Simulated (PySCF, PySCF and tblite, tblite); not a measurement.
# C₁₂H₁₉N: conformers and averaged spectra

Aim: find the conformers of C₁₂H₁₉N (`CC(C)N(c1ccccc1)C(C)C`), weigh them, and average their properties.

Computed with tblite 0.8.0 (tight binding) and PySCF 2.14.0 (DFT, with response routines of our own); each step states its level. Atoms count from 0 throughout.

### Step 1. The starting structure

32 atoms, charge 0, multiplicity 1; geometry from: MMFF94s geometry.

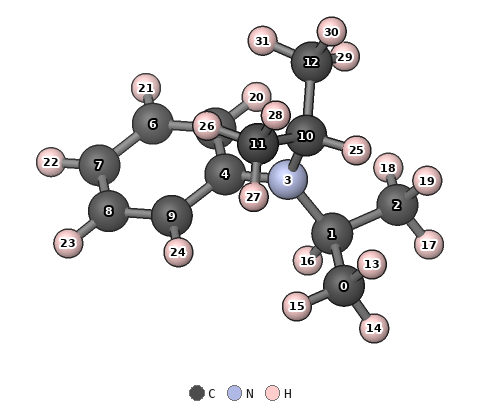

The starting geometry (carbon dark grey, nitrogen light blue, hydrogen pink), atoms numbered.

### Step 2. GFN2-xTB relaxation, conformer 1

The job: settings as JSON, then the geometry in Å.

```
{"job": {"xc": "GFN2-xTB", "basis": "xTB", "kind": "relax"}, "charge": 0, "multiplicity": 1}
C     -1.471300     1.504300     1.823300
C     -1.040700     1.422200     0.355000
C     -2.190900     1.673000    -0.587700
N     -0.410400     0.127100     0.070000
C      0.932200     0.142000    -0.260000
C      1.324900     0.125700    -1.611700
C      2.682000     0.175400    -1.965400
C      3.663300     0.250100    -0.966500
C      3.285000     0.273900     0.370500
C      1.922800     0.230200     0.719400
C     -1.141700    -1.152100     0.225500
C     -0.524000    -2.039700     1.310200
C     -1.259900    -1.898900    -1.089100
H     -2.265700     0.785900     2.056300
H     -1.870500     2.515800     2.048900
H     -0.643900     1.314400     2.513300
H     -0.307400     2.228700     0.204300
H     -2.610400     2.675200    -0.436300
H     -1.871500     1.606600    -1.627400
H     -3.010700     0.962100    -0.442900
H      0.573700     0.089600    -2.386900
H      2.966700     0.157300    -3.008000
H      4.714500     0.289400    -1.229800
H      4.029000     0.331600     1.146800
H      1.645500     0.263400     1.766900
H     -2.173500    -0.935400     0.555700
H      0.479200    -2.384900     1.027400
H     -0.432700    -1.493900     2.260200
H     -1.142600    -2.919000     1.482000
H     -1.670100    -1.254500    -1.872200
H     -1.908900    -2.766400    -0.991900
H     -0.287300    -2.267400    -1.444800
```

The run is started by

```
$ OMP_NUM_THREADS=1 python ens_run.py task.json out
```

One launch serves the whole session.

Output:

```text
step      E/eV     max force
  0   -1042.07276    1.537
  1   -1042.17144    0.500
  2   -1042.18945    0.472
  3   -1042.20715    0.354
  4   -1042.21762    0.219
  5   -1042.22425    0.154
  6   -1042.22824    0.111
  7   -1042.23103    0.100
  8   -1042.23273    0.077
  9   -1042.23373    0.055
 10   -1042.23439    0.045
 11   -1042.23501    0.051
 12   -1042.23562    0.046
 13   -1042.23616    0.046
 14   -1042.23660    0.043
 15   -1042.23701    0.047
 16   -1042.23745    0.055
 17   -1042.23790    0.041
 18   -1042.23832    0.040
 19   -1042.23871    0.050
 20   -1042.23916    0.050
 21   -1042.23973    0.045
 22   -1042.24045    0.060
 23   -1042.24124    0.061
 24   -1042.24192    0.044
 25   -1042.24244    0.039
 26   -1042.24244    0.039
 27   -1042.24267    0.036
 28   -1042.24339    0.058
 29   -1042.24369    0.061
 30   -1042.24437    0.038
 31   -1042.24477    0.041
 32   -1042.24514    0.039
 33   -1042.24549    0.047
 34   -1042.24589    0.037
 35   -1042.24629    0.037
 36   -1042.24672    0.045
 37   -1042.24723    0.045
 38   -1042.24784    0.043
 39   -1042.24853    0.050
 40   -1042.24927    0.051
 41   -1042.25011    0.060
 42   -1042.25108    0.065
 43   -1042.25224    0.061
 44   -1042.25363    0.070
 45   -1042.25535    0.084
 46   -1042.25748    0.109
 47   -1042.25989    0.112
 48   -1042.26236    0.121
 49   -1042.26472    0.114
 50   -1042.26702    0.095
 51   -1042.26977    0.118
 52   -1042.27303    0.146
 53   -1042.27646    0.112
 54   -1042.27935    0.112
 55   -1042.28140    0.140
 56   -1042.28316    0.111
 57   -1042.28459    0.061
 58   -1042.28579    0.069
 59   -1042.28682    0.074
 60   -1042.28847    0.098
 61   -1042.29032    0.099
 62   -1042.29206    0.073
 63   -1042.29309    0.046
 64   -1042.29367    0.042
 65   -1042.29418    0.045
 66   -1042.29481    0.047
 67   -1042.29547    0.054
 68   -1042.29603    0.047
 69   -1042.29651    0.046
 70   -1042.29703    0.043
 71   -1042.29768    0.057
 72   -1042.29845    0.064
 73   -1042.29930    0.060
 74   -1042.30021    0.062
 75   -1042.30119    0.060
 76   -1042.30215    0.066
 77   -1042.30302    0.077
 78   -1042.30384    0.072
 79   -1042.30470    0.055
 80   -1042.30559    0.066
 81   -1042.30655    0.071
 82   -1042.30751    0.059
 83   -1042.30860    0.071
 84   -1042.31015    0.104
 85   -1042.31198    0.102
 86   -1042.31355    0.062
 87   -1042.31467    0.053
 88   -1042.31550    0.055
 89   -1042.31624    0.063
 90   -1042.31689    0.070
 91   -1042.31747    0.056
 92   -1042.31811    0.046
 93   -1042.31862    0.053
 94   -1042.31930    0.051
 95   -1042.31995    0.054
 96   -1042.32073    0.054
 97   -1042.32161    0.064
 98   -1042.32247    0.063
 99   -1042.32316    0.045
100   -1042.32373    0.045
101   -1042.32429    0.053
102   -1042.32487    0.056
103   -1042.32543    0.053
104   -1042.32596    0.061
105   -1042.32662    0.061
106   -1042.32745    0.064
107   -1042.32857    0.063
108   -1042.32941    0.074
109   -1042.33053    0.068
110   -1042.33160    0.054
111   -1042.33256    0.052
112   -1042.33333    0.060
113   -1042.33417    0.056
114   -1042.33522    0.070
115   -1042.33632    0.068
116   -1042.33708    0.063
117   -1042.33734    0.086
118   -1042.33816    0.053
119   -1042.33886    0.039
120   -1042.33992    0.064
121   -1042.34125    0.068
122   -1042.34304    0.080
123   -1042.34533    0.081
124   -1042.34772    0.090
125   -1042.34845    0.162
126   -1042.35119    0.128
127   -1042.35389    0.075
128   -1042.35660    0.063
129   -1042.36036    0.085
130   -1042.36167    0.107
131   -1042.36332    0.090
132   -1042.36553    0.065
133   -1042.36623    0.073
134   -1042.36739    0.054
135   -1042.36863    0.051
136   -1042.36936    0.052
137   -1042.37017    0.062
138   -1042.37125    0.056
139   -1042.37239    0.053
140   -1042.37355    0.069
141   -1042.37476    0.073
142   -1042.37606    0.065
143   -1042.37728    0.059
144   -1042.37814    0.062
145   -1042.37887    0.044
146   -1042.37947    0.046
147   -1042.38013    0.050
148   -1042.38083    0.052
149   -1042.38171    0.061
150   -1042.38272    0.056
151   -1042.38391    0.064
152   -1042.38527    0.084
153   -1042.38675    0.072
154   -1042.38813    0.064
155   -1042.38934    0.062
156   -1042.39041    0.062
157   -1042.39140    0.060
158   -1042.39215    0.052
159   -1042.39267    0.040
160   -1042.39302    0.035
161   -1042.39332    0.031
162   -1042.39356    0.032
163   -1042.39374    0.031
164   -1042.39387    0.026
165   -1042.39399    0.022
166   -1042.39413    0.024
167   -1042.39430    0.026
168   -1042.39450    0.034
169   -1042.39470    0.034
170   -1042.39491    0.028
171   -1042.39519    0.032
172   -1042.39555    0.041
173   -1042.39592    0.039
174   -1042.39620    0.028
175   -1042.39639    0.025
176   -1042.39657    0.030
177   -1042.39680    0.035
178   -1042.39704    0.032
179   -1042.39723    0.023
180   -1042.39737    0.022
181   -1042.39750    0.028
182   -1042.39765    0.035
183   -1042.39783    0.038
184   -1042.39803    0.037
185   -1042.39827    0.031
186   -1042.39854    0.034
187   -1042.39878    0.029
188   -1042.39897    0.025
189   -1042.39912    0.024
190   -1042.39926    0.030
191   -1042.39937    0.021
192   -1042.39947    0.021
193   -1042.39955    0.018
194   -1042.39963    0.018
195   -1042.39970    0.021
196   -1042.39976    0.013
197   -1042.39980    0.011
198   -1042.39983    0.011
199   -1042.39987    0.013
200   -1042.39990    0.010
201   -1042.39993    0.009
202   -1042.39996    0.009
203   -1042.39999    0.015
204   -1042.40001    0.013
205   -1042.40004    0.007
206   -1042.40005    0.008
207   -1042.40007    0.008
208   -1042.40009    0.009
209   -1042.40012    0.010
210   -1042.40014    0.012
211   -1042.40017    0.013
212   -1042.40020    0.017
213   -1042.40024    0.016
214   -1042.40027    0.010
215   -1042.40031    0.010
216   -1042.40034    0.013
217   -1042.40038    0.016
218   -1042.40041    0.011
219   -1042.40045    0.011
220   -1042.40049    0.013
221   -1042.40052    0.012
222   -1042.40054    0.012
223   -1042.40056    0.008
224   -1042.40058    0.010
225   -1042.40059    0.015
226   -1042.40061    0.012
227   -1042.40061    0.007
228   -1042.40062    0.006
229   -1042.40063    0.008
230   -1042.40064    0.010
231   -1042.40065    0.007
232   -1042.40065    0.004
233   -1042.40066    0.004
```

Relaxing gained 0.328 eV and moved the atoms by 0.76 Å on average (rms).

### Step 3. Shieldings, conformer 1: PBE0/6-31G*

The job: settings as JSON, then the geometry in Å.

```
{"job": {"xc": "PBE0", "basis": "6-31G*", "kind": "nmr", "pop": true}, "charge": 0, "multiplicity": 1}
C     -1.304421     1.310152     1.979048
C     -1.044128     1.363754     0.467062
C     -2.340760     1.664614    -0.291932
N     -0.394383     0.172721    -0.052853
C      0.978288     0.183971    -0.251578
C      1.574174    -0.659278    -1.197317
C      2.936516    -0.644972    -1.416643
C      3.758036     0.220087    -0.714500
C      3.186337     1.070604     0.214496
C      1.825215     1.051450     0.449843
C     -1.146046    -1.074130     0.009504
C     -0.393105    -2.170399     0.767135
C     -1.629183    -1.578938    -1.359633
H     -2.071864     0.578912     2.221631
H     -1.639922     2.282519     2.331145
H     -0.396359     1.041117     2.513293
H     -0.363691     2.195924     0.261987
H     -2.730779     2.628400     0.026198
H     -2.145178     1.708559    -1.360348
H     -3.103227     0.912757    -0.107001
H      0.962633    -1.319795    -1.787402
H      3.359654    -1.310203    -2.156497
H      4.822984     0.231967    -0.890432
H      3.808474     1.752474     0.777228
H      1.429471     1.713932     1.203810
H     -2.043427    -0.846471     0.592372
H      0.502149    -2.477676     0.234455
H     -0.098154    -1.811672     1.750887
H     -1.038528    -3.036955     0.890723
H     -1.907258    -0.742318    -1.994142
H     -2.500490    -2.216889    -1.226344
H     -0.868247    -2.162615    -1.869181
```

Output:

```text
coarse grid: 25880 points
cycle   1  E = -522.8370755139  dE =  1.884e+00  |g| = 5.923e-01  |ddm| = 5.204e+00
cycle   2  E = -522.8370345962  dE =  4.092e-05  |g| = 6.074e-01  |ddm| = 1.252e+00
cycle   3  E = -522.9323298414  dE = -9.530e-02  |g| = 8.378e-02  |ddm| = 6.369e-01
cycle   4  E = -522.9334413788  dE = -1.112e-03  |g| = 5.208e-02  |ddm| = 1.578e-01
cycle   5  E = -522.9341575329  dE = -7.162e-04  |g| = 6.549e-03  |ddm| = 6.592e-02
cycle   6  E = -522.9341670357  dE = -9.503e-06  |g| = 2.867e-03  |ddm| = 1.032e-02
final grid: 247560 points
cycle   7  E = -522.8216653757  dE = -1.045e-04  |g| = 1.272e-02  |ddm| = 5.528e-02
cycle   8  E = -522.8216549388  dE =  1.044e-05  |g| = 1.423e-02  |ddm| = 2.921e-02
cycle   9  E = -522.8217081199  dE = -5.318e-05  |g| = 2.564e-03  |ddm| = 1.734e-02
cycle  10  E = -522.8217099629  dE = -1.843e-06  |g| = 5.304e-04  |ddm| = 3.447e-03
cycle  11  E = -522.8217100279  dE = -6.503e-08  |g| = 1.628e-04  |ddm| = 6.306e-04
cycle  12  E = -522.8217100332  dE = -5.297e-09  |g| = 5.428e-05  |ddm| = 2.196e-04
cycle  13  E = -522.8217100339  dE = -6.407e-10  |g| = 1.900e-05  |ddm| = 7.895e-05
converged SCF energy = -522.8217100339

GIAO shielding tensors (ppm)
atom      isotropic    diamagn.    paramagn.     s11        s22        s33       span
  0 C      177.242     251.643     -74.401    160.627    175.032    196.067     35.441
  1 C      144.807     240.548     -95.740    124.639    136.137    173.647     49.008
  2 C      172.550     250.349     -77.800    155.251    168.898    193.499     38.248
  3 N      186.161     327.110    -140.949    155.709    197.693    205.081     49.372
  4 C       55.993     251.001    -195.008    -17.810     33.186    152.602    170.411
  5 C       82.334     263.881    -181.547      1.011     68.622    177.369    176.358
  6 C       74.250     257.127    -182.877    -22.694     62.370    183.075    205.769
  7 C       84.296     256.188    -171.892     -5.687     71.659    186.918    192.605
  8 C       72.895     257.014    -184.119    -25.242     60.843    183.083    208.325
  9 C       85.845     264.084    -178.239      3.924     72.333    181.279    177.355
 10 C      151.785     240.179     -88.394    129.775    152.357    173.222     43.448
 11 C      176.069     251.033     -74.964    157.649    174.000    196.558     38.909
 12 C      167.447     251.140     -83.693    148.960    160.501    192.880     43.920
 13 H       31.065      33.047      -1.982     27.246     31.120     34.829      7.583
 14 H       31.432      31.934      -0.502     27.245     28.579     38.472     11.226
 15 H       30.957      32.872      -1.916     26.325     30.335     36.209      9.884
 16 H       28.370      33.903      -5.533     24.090     29.612     31.408      7.317
 17 H       31.282      31.330      -0.048     26.601     29.067     38.178     11.577
 18 H       30.901      31.655      -0.755     26.922     29.396     36.385      9.464
 19 H       31.048      32.621      -1.572     27.721     30.919     34.504      6.783
 20 H       25.471      36.459     -10.988     19.646     24.448     32.320     12.674
 21 H       25.165      28.387      -3.222     21.394     25.605     28.495      7.101
 22 H       25.651      25.689      -0.038     22.132     27.186     27.635      5.503
 23 H       25.116      28.143      -3.026     21.304     25.647     28.398      7.095
 24 H       25.644      35.714     -10.071     20.244     24.379     32.309     12.065
 25 H       28.638      35.012      -6.374     24.332     30.142     31.439      7.107
 26 H       30.587      33.152      -2.565     24.857     32.687     34.216      9.358
 27 H       31.699      32.687      -0.988     27.281     30.498     37.318     10.037
 28 H       31.419      31.948      -0.529     27.412     28.847     38.000     10.588
 29 H       30.724      32.530      -1.806     26.455     30.742     34.975      8.520
 30 H       31.017      31.840      -0.823     27.019     28.160     37.871     10.852
 31 H       30.784      32.970      -2.187     26.476     30.281     35.593      9.117
```

Run time: 89 s. Hardware: 1 thread of Arm Neoverse V2, shared host; peak memory 1.1 GiB.

This run: HOMO -5.16 eV, LUMO 0.52 eV; dipole 1.55 D.

Orbitals, density, ELF and potential are computed afterwards from the orbital file.

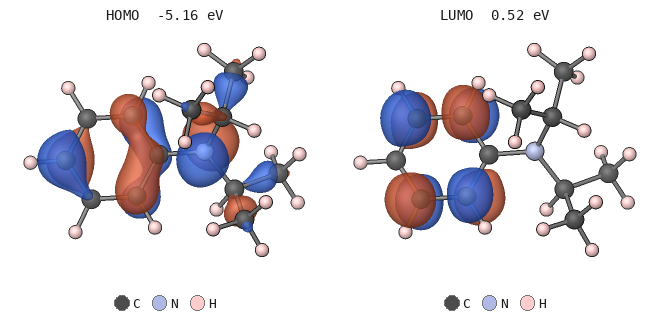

PBE0/6-31G* orbitals near the gap, drawn at the value that encloses 70 % of each; the two colours are the two signs.

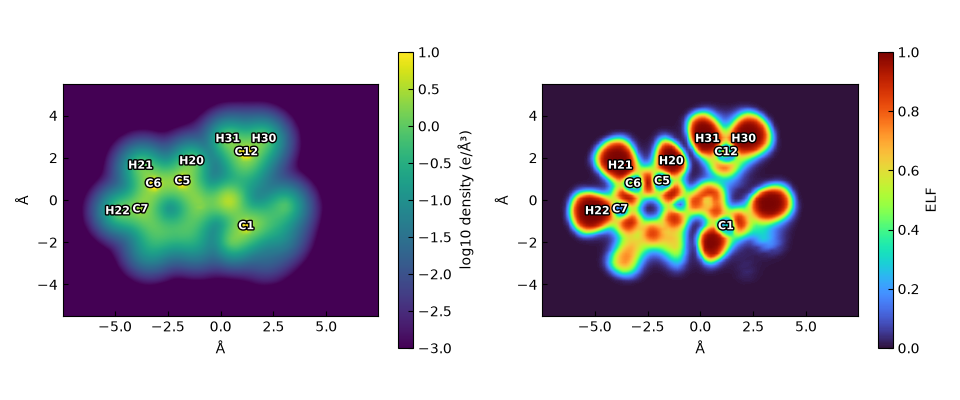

Density (left) and ELF (right) in a plane through or near 10 of the atoms.

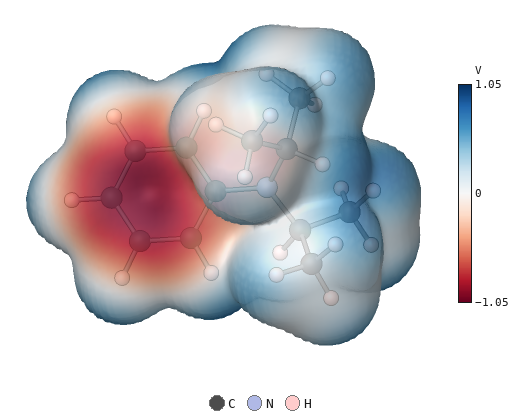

Electrostatic potential on the surface of density 0.002 e/bohr³; red is low, blue high. It runs from -1.05 V near C7 to 0.73 V near H25.

### Step 4. The ensemble: properties at PBE0/6-31G*

The job: settings as JSON, then the geometry in Å.

```
{"job": {"study": "conf", "smiles": "CC(C)N(c1ccccc1)C(C)C", "search": {"seed": 2768, "n_embed": 150, "ff_keep": 22, "window": 1.5, "nmax": 9, "temps": [100, 150, 298.15, 500, 800], "t_ref": 298.15, "order": 0.002, "w0": 100.0}, "level": {"nmr": {"xc": "PBE0", "basis": "6-31G*"}}, "kind": "conf"}, "charge": 0, "multiplicity": 1}
C     -1.304421     1.310152     1.979048
C     -1.044128     1.363754     0.467062
C     -2.340760     1.664614    -0.291932
N     -0.394383     0.172721    -0.052853
C      0.978288     0.183971    -0.251578
C      1.574174    -0.659278    -1.197317
C      2.936516    -0.644972    -1.416643
C      3.758036     0.220087    -0.714500
C      3.186337     1.070604     0.214496
C      1.825215     1.051450     0.449843
C     -1.146046    -1.074130     0.009504
C     -0.393105    -2.170399     0.767135
C     -1.629183    -1.578938    -1.359633
H     -2.071864     0.578912     2.221631
H     -1.639922     2.282519     2.331145
H     -0.396359     1.041117     2.513293
H     -0.363691     2.195924     0.261987
H     -2.730779     2.628400     0.026198
H     -2.145178     1.708559    -1.360348
H     -3.103227     0.912757    -0.107001
H      0.962633    -1.319795    -1.787402
H      3.359654    -1.310203    -2.156497
H      4.822984     0.231967    -0.890432
H      3.808474     1.752474     0.777228
H      1.429471     1.713932     1.203810
H     -2.043427    -0.846471     0.592372
H      0.502149    -2.477676     0.234455
H     -0.098154    -1.811672     1.750887
H     -1.038528    -3.036955     0.890723
H     -1.907258    -0.742318    -1.994142
H     -2.500490    -2.216889    -1.226344
H     -0.868247    -2.162615    -1.869181
```

Output:

```text
conformer  sym    E(xTB)   E(DFT)   G(298.15 K)  weight  dipole/D
    1     C1      0.000    0.000    0.000   1.0000    1.552

mean shielding (ppm) by class
class atoms           100 K      150 K   298.15 K      500 K      800 K
  0 C  0,2,11       173.327    173.327    173.327    173.327    173.327
  1 C  1,10         148.296    148.296    148.296    148.296    148.296
  2 N  3            186.161    186.161    186.161    186.161    186.161
  3 C  4             55.993     55.993     55.993     55.993     55.993
  4 C  5,9            84.09      84.09      84.09      84.09      84.09
  5 C  6,8           73.572     73.572     73.572     73.572     73.572
  6 C  7             84.296     84.296     84.296     84.296     84.296
  7 H  13,14,15      31.076     31.076     31.076     31.076     31.076
  8 H  16,25         28.504     28.504     28.504     28.504     28.504
  9 H  20,24         25.557     25.557     25.557     25.557     25.557
 10 H  21,23         25.141     25.141     25.141     25.141     25.141
 11 H  22            25.651     25.651     25.651     25.651     25.651
```

The search (ETKDG and KDG, MMFF94s, GFN2-xTB) embedded 150 structures, kept 6 distinct ones after the force field and 3 after xTB; 1 was carried on (window 1.5 kcal/mol at the search's own energies). Energies: PBE0/6-31G* with D3(BJ).

Conformer by conformer (298 K):

| no. | group | mirror pair | ΔE xTB | ΔE DFT | ΔG | weight (%) | μ (D) | C0–C1–N3–C10 (°) | C1–N3–C4–C5 (°) | C1–N3–C10–C11 (°) | A, B, C (GHz) |
| --- | --- | --- | --- | --- | --- | --- | --- | --- | --- | --- | --- |
| 1 | C1 | yes | 0.00 | 0.00 | 0.00 | 100.0 | 1.55 | 65 | -154 | -124 | 1.17, 0.61, 0.49 |

Energies in kcal/mol. ΔG holds xTB vibrations and rotation, symmetry numbers and mirror pairs.

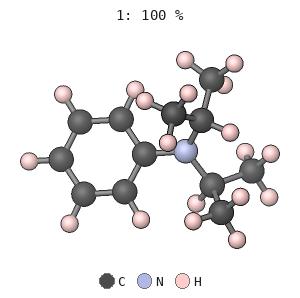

The one conformer.

Shifts against references run at the same level ($^{1}$H TMS 32.41, $^{15}$N NH3 261.4, $^{13}$C TMS 196.4 ppm of shielding), by class of atoms, at 298 K:

| atoms | environment | average |
| --- | --- | --- |
| C4 | aromatic carbon bearing nitrogen | 140.4 |
| C6, C8 | aromatic CH | 122.8 |
| C5, C9 | aromatic CH | 112.3 |
| C7 | aromatic CH | 112.1 |
| C1, C10 | sp3 CH bonded to N | 48.1 |
| C0, C2, C11, C12 | methyl carbon | 23.1 |
| H21, H23 | hydrogen on an aromatic CH | 7.27 |
| H20, H24 | hydrogen on an aromatic CH | 6.86 |
| H22 | hydrogen on an aromatic CH | 6.76 |
| H16, H25 | hydrogen on an sp3 CH bonded to N | 3.91 |
| H13, H14, H15 and 9 more | hydrogen on a methyl carbon | 1.34 |
| N3 | aniline-type nitrogen | 75.3 |

Effective distances for nuclear Overhauser effects, ⟨r⁻⁶⟩^(−1/6) over all pairs of two classes (Å): H21···H22 2.47; H16···H20 2.60; H13···H16 2.68; H20···H21 2.71; H13···H20 3.02.

[end of part 1 of 2]
